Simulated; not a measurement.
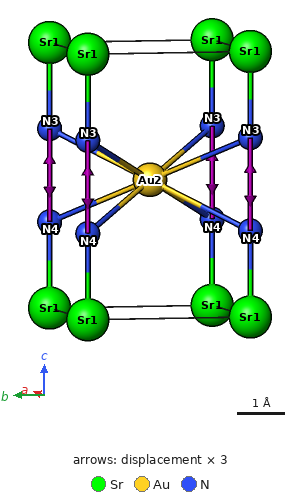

This is a relaxation of solid SrAuN$_{2}$ (a generated structure, set up in P4/mmm) (coarse preliminary run). The starting structure is drawn; purple arrows show the displacements (the part carried along by the change of the cell is left out), 3 times their true length.

A ball-and-stick model of the cell of the calculation, seen from a free direction.

All numbers below come from DFT PBE, scalar-relativistic, plane waves, PAW. Set-up: plane-wave cutoff 420 eV; k-point mesh 6 × 6 × 4; occupations gaussian; smearing width 0.1 eV; collinear spin; cell and atoms relaxed; force threshold 0.04 eV/Å; at most 70 steps.

Which element moves most?

Answer. Nitrogen: up to 0.51 Å, against 0.00 Å for gold.

Describe the change and its energy.

Answer. The largest moves relative to the cell, 0.51 Å, are those of N3 and N4. N3 goes along −c. Au and Sr stay in place. Cell: a = b 3.629 → 4.475 Å (+23.3 %), c 5.786 → 6.053 Å (+4.6 %). Volume +59.1 %. Some distances before and after: N3–N4 2.031 → 1.114 Å, Sr1–N3 1.878 → 2.469 Å, Au2–N3 2.760 → 3.213 Å. New near contacts form: N3–N4 (2.03 → 1.11 Å). The space group stays P4/mmm (No. 123). The energy falls by 1929 meV per atom in 14 accepted moves (17 points after the start). The largest force component goes from 7.4 to 0.011 eV/Å. Pressure: 8.50 GPa at the start and 0.13 GPa at the end. The line search rejected the trial step at point 3 of the run, counted from 0. At 2 points the geometry stayed and the basis and grid were re-selected for the new cell (energy shift of 57.8 meV per atom at most each time). The program noted that the starting moments weren't kept. Cost: 3 min on 1 thread of Arm Neoverse V1 (shared host), peak memory 0.45 GiB.
